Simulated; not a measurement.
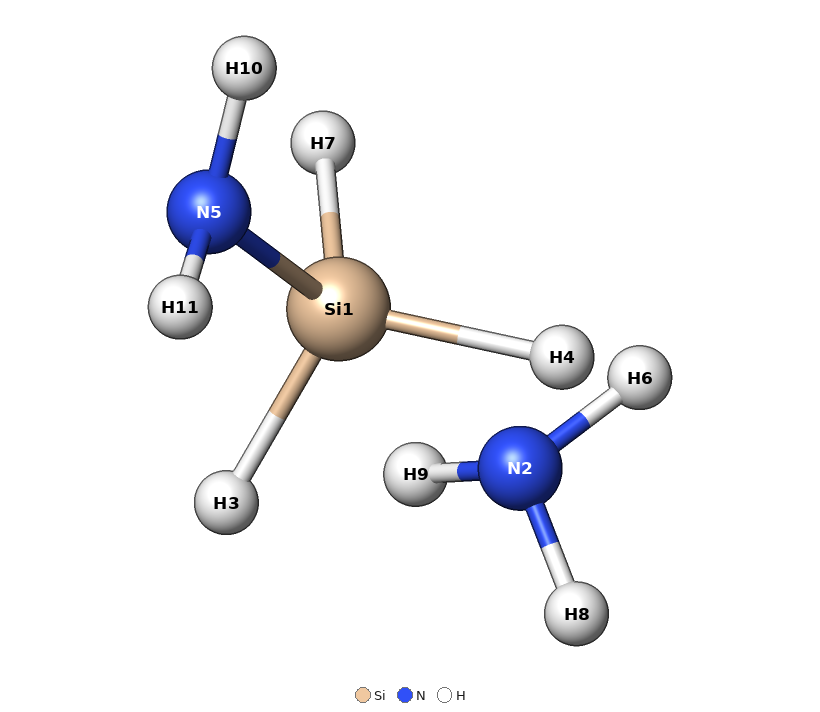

Sticks follow a distance rule. Harmonic vibrations computed with RKS PBE0-D4/def2-TZVP at a stationary point of the same level.

Q: Is this a minimum or a saddle point?

A: A minimum: no imaginary frequency, and the lowest mode lies at 68 cm⁻¹.

Q: List the wavenumbers.

A: 27 modes: 68, 101, 115, 119, 185, 262, 284, 416, 678, 776, 825, 898, 929, 958, 961, 1050, 1585, 1664, 1664, 2176, 2230, 2240, 3502, 3592, 3634, 3634, 3683 cm⁻¹.

The PBE0-D4/def2-TZVP vibrational analysis behind this (11 atoms in its input) took 48 s (wall time) on 4 threads (processor not recorded). The program was a development build.
